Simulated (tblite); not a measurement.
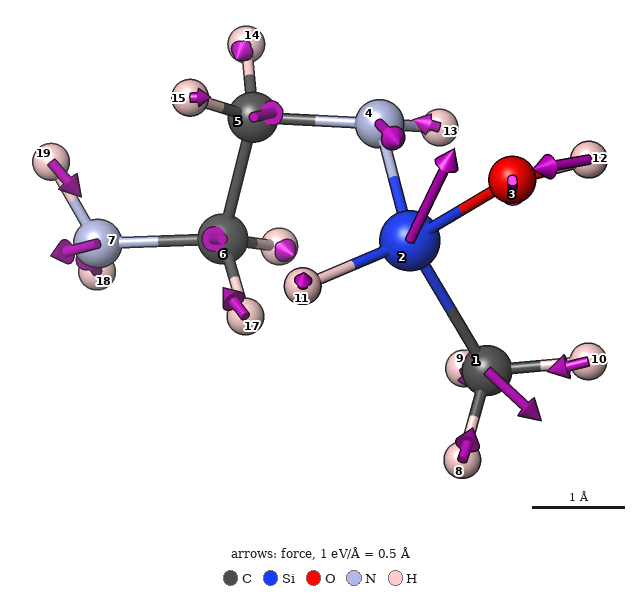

Starting geometry of C₃H₁₂N₂OSi with the computed forces as purple arrows. Style: ball-and-stick. Shown at a tilt.

The calculation used tblite, GFN2-xTB geometry optimisation, gas phase. 

> What follows when this structure is relaxed?

It isn't relaxed: the largest force vector, on the Si atom, is 2.64 eV/Å. The final displacements have little in common with the starting forces (cosine between the two patterns 0.27). Over 211 geometry steps the energy falls by 90.2 kJ/mol. The largest move after the best rigid fit is that of an H atom, 1.71 Å. Largest moves by element: H 1.71 Å, O 0.92 Å, C 0.47 Å, N 0.35 Å, Si 0.30 Å. Near-neighbour distances that change, for instance: O–Si 1.722 → 1.631 Å, N–Si 1.778 → 1.728 Å, C–Si 1.853 → 1.899 Å, H–O 0.995 → 0.953 Å. Bond angles that change, for instance: Si–O–H 108.9° → 119.6°, Si–N–C 113.6° → 123.5°, N–Si–H 114.4° → 104.7°. Among other motions, groups turn about O–Si by about 120°, C–Si by about 50°, C–N by about 50°. The run took 1.5 s on 1 thread of Arm Neoverse V1, with other jobs on the host.
